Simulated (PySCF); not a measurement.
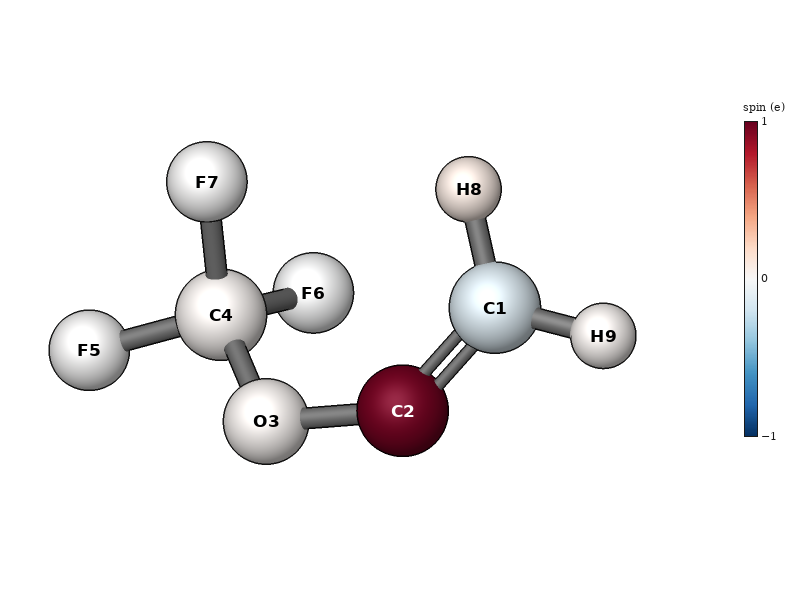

Atoms are coloured by their Mulliken spin populations. Charge 0, doublet. The geometry was computed by an optimisation with GFN2-xTB. No frequency run is at hand to confirm it as a minimum. Method: UKS B3LYP, pcH-1 on C F H O, non-relativistic (PySCF 2.14.0).

List the Mulliken spin populations.

```tsv
atom	value (e)
C1	−0.13
C2	0.96
O3	0.03
C4	0.03
F5	0.00
F6	0.00
F7	0.00
H8	0.08
H9	0.03
```

Mulliken values depend strongly on the basis set.

Timing: the PySCF run behind this (9 atoms in its input) took 32 s of wall time on one thread of Arm Neoverse V1, with a peak memory of 0.68 GiB. The host was shared with other jobs.
